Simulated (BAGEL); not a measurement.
**C3H2NO (SMILES N#CC[C]=O) at UHF/def2-SVP (density fitting with qzvpp-jkfit)**

What is the energy change on altering one bond length of C3H2NO at UHF/def2-SVP (density fitting with qzvpp-jkfit)? 

Program for the calculation: BAGEL 1.2.2.

2 further runs of the same task are left out: 2 that didn't finish.

### Step 1. The structure to begin with

The species is C3H2NO (7 atoms), meant as a doublet with charge 0. As SMILES, `N#CC[C]=O`. The coordinates come from a GFN2-xTB relaxation. This is one conformer, not always the lowest.

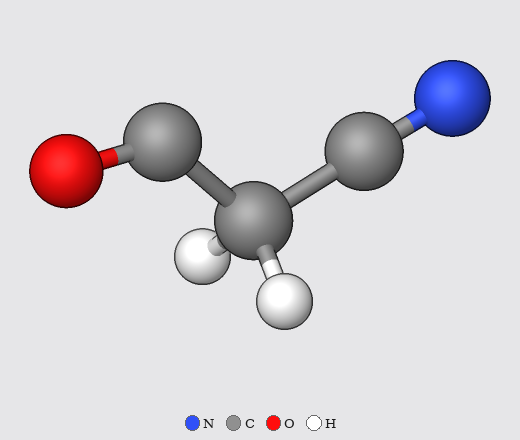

Viewed from a chosen angle; nitrogen blue, carbon grey, oxygen red, hydrogen white.

### Step 2. The energy at UHF/def2-SVP (density fitting with qzvpp-jkfit)

File calc.json:

```json
{ "bagel": [

{
  "title": "molecule",
  "basis": "svp",
  "df_basis": "qzvpp-jkfit",
  "angstrom": "true",
  "geometry": [
    { "atom": "N", "xyz": [      -0.241190,      -2.248820,       0.980510 ] },
    { "atom": "C", "xyz": [      -0.060110,      -1.179930,       0.621790 ] },
    { "atom": "C", "xyz": [       0.187590,       0.174290,       0.188900 ] },
    { "atom": "C", "xyz": [      -0.512730,       0.539160,      -1.087590 ] },
    { "atom": "O", "xyz": [      -0.485780,       1.541500,      -1.717700 ] },
    { "atom": "H", "xyz": [       1.266470,       0.309410,       0.044380 ] },
    { "atom": "H", "xyz": [      -0.154250,       0.864400,       0.969720 ] }
  ]
},

{ "title": "uhf", "nopen": 1 },

{ "title": "print", "file": "orbitals.molden", "orbitals": "true" }

]}
```

Run with:

```
BAGEL_NUM_THREADS=1 BAGEL calc.json > calc.out
```

The program printed:

```text
* using 1 threads per process

  ===============================================================
  ===============================================================

  *** Geometry ***

  { "atom" : "N", "xyz" : [     -0.455783,     -4.249654,      1.852895 ] },
  { "atom" : "C", "xyz" : [     -0.113591,     -2.229745,      1.175013 ] },
  { "atom" : "C", "xyz" : [      0.354494,      0.329360,      0.356969 ] },
  { "atom" : "C", "xyz" : [     -0.968919,      1.018865,     -2.055247 ] },
  { "atom" : "O", "xyz" : [     -0.917991,      2.913013,     -3.245983 ] },
  { "atom" : "H", "xyz" : [      2.393281,      0.584700,      0.083866 ] },
  { "atom" : "H", "xyz" : [     -0.291490,      1.633479,      1.832505 ] },

  Number of auxiliary basis functions:      415

  Since a DF basis is specified, we compute 2- and 3-index integrals:
    o Being stored without compression. Storage requirement is 0.021 GB

  Number of basis functions:       80
  Number of electrons      :       35

    * METHOD: MOLECULE                             0.15

  *** Open-shell HF ***

  === Nuclear Repulsion ===
   130.8713901704

      * DIIS with orbital gradients will be used.

  === UHF iteration (svp) ===
      0       -243.57279000          0.04117692           0.09
      1       -243.66437563          0.03948904           0.09
      2       -243.69442474          0.03553807           0.09
      3       -243.82468885          0.00196070           0.09
      4       -243.82570393          0.00112717           0.10
      5       -243.82597585          0.00036180           0.09
      6       -243.82606623          0.00013742           0.09
      7       -243.82610276          0.00008342           0.09
      8       -243.82612957          0.00004953           0.09
      9       -243.82614994          0.00003366           0.09
     10       -243.82617576          0.00001771           0.09
     11       -243.82618064          0.00001066           0.10
     12       -243.82618697          0.00000648           0.09
     13       -243.82619000          0.00000459           0.10
     14       -243.82619094          0.00000320           0.09
     15       -243.82619213          0.00000245           0.10
     16       -243.82619281          0.00000173           0.09
     17       -243.82619294          0.00000125           0.09
     18       -243.82619302          0.00000093           0.09
     19       -243.82619304          0.00000058           0.09
     20       -243.82619305          0.00000035           0.10
     21       -243.82619306          0.00000024           0.09
     22       -243.82619307          0.00000014           0.10
     23       -243.82619308          0.00000007           0.09
     24       -243.82619308          0.00000006           0.10
     25       -243.82619309          0.00000004           0.09
     26       -243.82619309          0.00000003           0.09
     27       -243.82619309          0.00000002           0.09
     28       -243.82619309          0.00000002           0.09
     29       -243.82619309          0.00000001           0.09
     30       -243.82619310          0.00000001           0.09
    * SCF iteration converged.

    * S^2 (UHF) is 0.7667

    * Permanent dipole moment:
           (   -0.544896,    -0.804174,    -0.383809) a.u.

    * METHOD: UHF                                  3.03

    * METHOD: PRINT                                0.01

  ===============================================================
```

It took 3.6 s on 1 thread of Arm Neoverse V2, shared host; peak memory 0.096 GiB.

### Step 3. The distorted shape

File calc.json:

```json
{ "bagel": [

{
  "title": "molecule",
  "basis": "svp",
  "df_basis": "qzvpp-jkfit",
  "angstrom": true,
  "geometry": [
    { "atom": "N", "xyz": [   -0.403021,   -2.269088,    1.002188 ] },
    { "atom": "C", "xyz": [   -0.221941,   -1.200198,    0.643468 ] },
    { "atom": "C", "xyz": [    0.025759,    0.154022,    0.210578 ] },
    { "atom": "C", "xyz": [   -0.674561,    0.518892,   -1.065912 ] },
    { "atom": "O", "xyz": [   -0.647611,    1.521232,   -1.696022 ] },
    { "atom": "H", "xyz": [    1.266470,    0.309410,    0.044380 ] },
    { "atom": "H", "xyz": [   -0.316081,    0.844132,    0.991398 ] }
  ]
},
{ "title": "uhf", "nopen": 1 },
{ "title": "print", "file": "orbitals.molden", "orbitals": true }

]}
```

Run with:

```
BAGEL_NUM_THREADS=1 BAGEL calc.json > calc.out
```

The program printed:

```text
* using 1 threads per process

  ===============================================================
  ===============================================================

  *** Geometry ***

  { "atom" : "N", "xyz" : [     -0.761599,     -4.287955,      1.893861 ] },
  { "atom" : "C", "xyz" : [     -0.419408,     -2.268046,      1.215978 ] },
  { "atom" : "C", "xyz" : [      0.048677,      0.291059,      0.397935 ] },
  { "atom" : "C", "xyz" : [     -1.274736,      0.980564,     -2.014282 ] },
  { "atom" : "O", "xyz" : [     -1.223807,      2.874712,     -3.205017 ] },
  { "atom" : "H", "xyz" : [      2.393281,      0.584700,      0.083866 ] },
  { "atom" : "H", "xyz" : [     -0.597307,      1.595178,      1.873471 ] },

  Number of auxiliary basis functions:      415

  Since a DF basis is specified, we compute 2- and 3-index integrals:
    o Being stored without compression. Storage requirement is 0.021 GB

  Number of basis functions:       80
  Number of electrons      :       35

    * METHOD: MOLECULE                             0.16

  *** Open-shell HF ***

  === Nuclear Repulsion ===
   130.2189032223

      * DIIS with orbital gradients will be used.

  === UHF iteration (svp) ===
      0       -243.55130587          0.04161511           0.09
      1       -243.64494272          0.04010604           0.09
      2       -243.67475406          0.03624856           0.10
      3       -243.81058924          0.00199155           0.09
      4       -243.81163764          0.00113687           0.10
      5       -243.81191794          0.00037064           0.09
      6       -243.81200939          0.00014022           0.10
      7       -243.81204650          0.00008418           0.10
      8       -243.81207381          0.00004955           0.09
      9       -243.81209410          0.00003396           0.09
     10       -243.81212061          0.00001491           0.09
     11       -243.81213046          0.00000839           0.10
     12       -243.81213302          0.00000530           0.09
     13       -243.81213571          0.00000353           0.10
     14       -243.81213702          0.00000243           0.09
     15       -243.81213787          0.00000171           0.10
     16       -243.81213811          0.00000138           0.10
     17       -243.81213828          0.00000111           0.09
     18       -243.81213833          0.00000062           0.10
     19       -243.81213836          0.00000041           0.09
     20       -243.81213837          0.00000028           0.10
     21       -243.81213839          0.00000016           0.09
     22       -243.81213840          0.00000010           0.09
     23       -243.81213841          0.00000007           0.09
     24       -243.81213842          0.00000005           0.09
     25       -243.81213842          0.00000005           0.10
     26       -243.81213843          0.00000004           0.09
     27       -243.81213843          0.00000003           0.10
     28       -243.81213844          0.00000002           0.09
     29       -243.81213844          0.00000002           0.10
     30       -243.81213844          0.00000001           0.09
     31       -243.81213844          0.00000001           0.10
     32       -243.81213844          0.00000001           0.10
     33       -243.81213844          0.00000001           0.09
     34       -243.81213844          0.00000001           0.10
    * SCF iteration converged.

    * S^2 (UHF) is 0.7669

    * Permanent dipole moment:
           (   -0.557992,    -0.798213,    -0.379775) a.u.

    * METHOD: UHF                                  3.45

    * METHOD: PRINT                                0.01

  ===============================================================
```

It took 3.9 s on 1 thread of Arm Neoverse V2, shared host; peak memory 0.097 GiB.

### Step 4. Outcome

At UHF/def2-SVP (density fitting with qzvpp-jkfit):

| quantity | value |
| --- | --- |
| first shape: total energy | -243.82619 Eh |
| first shape: dipole moment | 2.65 D |
| first shape: ⟨S²⟩ | 0.767 |
| distorted shape: total energy | -243.81214 Eh |
| distorted shape: dipole moment | 2.66 D |
| distorted shape: ⟨S²⟩ | 0.767 |
| energy change with the C3–H6 bond stretched from 1.097 to 1.261 Å | 0.382 eV |

**Reading.** With the C3–H6 bond stretched from 1.097 to 1.261 Å the energy rises by 0.38 eV (36.9 kJ/mol). The first shape isn't relaxed at this level, so the change isn't measured from a minimum.
